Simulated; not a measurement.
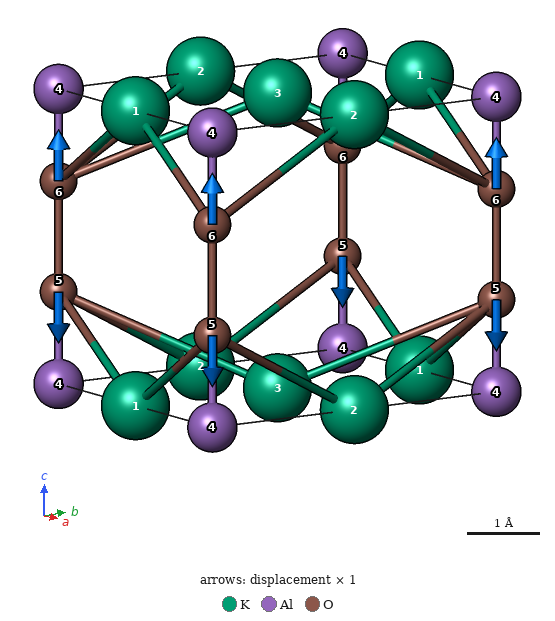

This is a relaxation of crystalline K3AlO2 (a generated structure, set up in P6/mmm) (coarse preliminary run). The starting structure is drawn; blue arrows show the displacements (the part carried along by the change of the cell is left out), at their true length.

The picture is a ball-and-stick view of the cell of the calculation, seen slightly off an axis.

Level of theory: DFT PBE, scalar-relativistic, plane waves, PAW. Set-up: plane-wave cutoff 420 eV; k-point mesh 3 × 3 × 4; occupations gaussian; smearing width 0.1 eV; no spin polarisation; cell and atoms relaxed; force threshold 0.04 eV/Å; at most 70 steps.

Which element moves most?

Answer. Oxygen: up to 0.74 Å, against 0.00 Å for potassium.

Describe the change and its energy.

Answer. The largest moves relative to the cell, 0.74 Å, are those of O5 and O6. O6 goes along +c. K and Al stay in place. The drawn cell changes as follows: a = b 6.211 → 7.851 Å (+26.4 %), c 4.146 → 7.653 Å (+84.6 %); the volume changes by +194.9 %. Among the contacts that change: O5–O6 1.557 → 4.350 Å, K1–O5 3.365 → 4.259 Å, K1–Al4 3.106 → 3.925 Å, K1–K2 3.106 → 3.925 Å. The space group stays P6/mmm (No. 191). Over 23 accepted moves (28 points after the start) the energy falls by 2447 meV per atom. The largest force component goes from 29 to 0.026 eV/Å. Pressure: 47.14 GPa at the start and 0.07 GPa at the end. The line search rejected the trial step at point 7 of the run. At 4 points the geometry stayed and the basis and grid were re-selected for the new cell (energy shift of 192 meV per atom at most each time). Cost: 4.4 min on 1 thread of AMD EPYC (Zen 3), on a shared host, peak memory 0.57 GiB.

Limits of the set-up: the k-point mesh is coarse for a cell with partly filled bands; layers or molecules are held without a dispersion correction, so their spacing is unreliable.
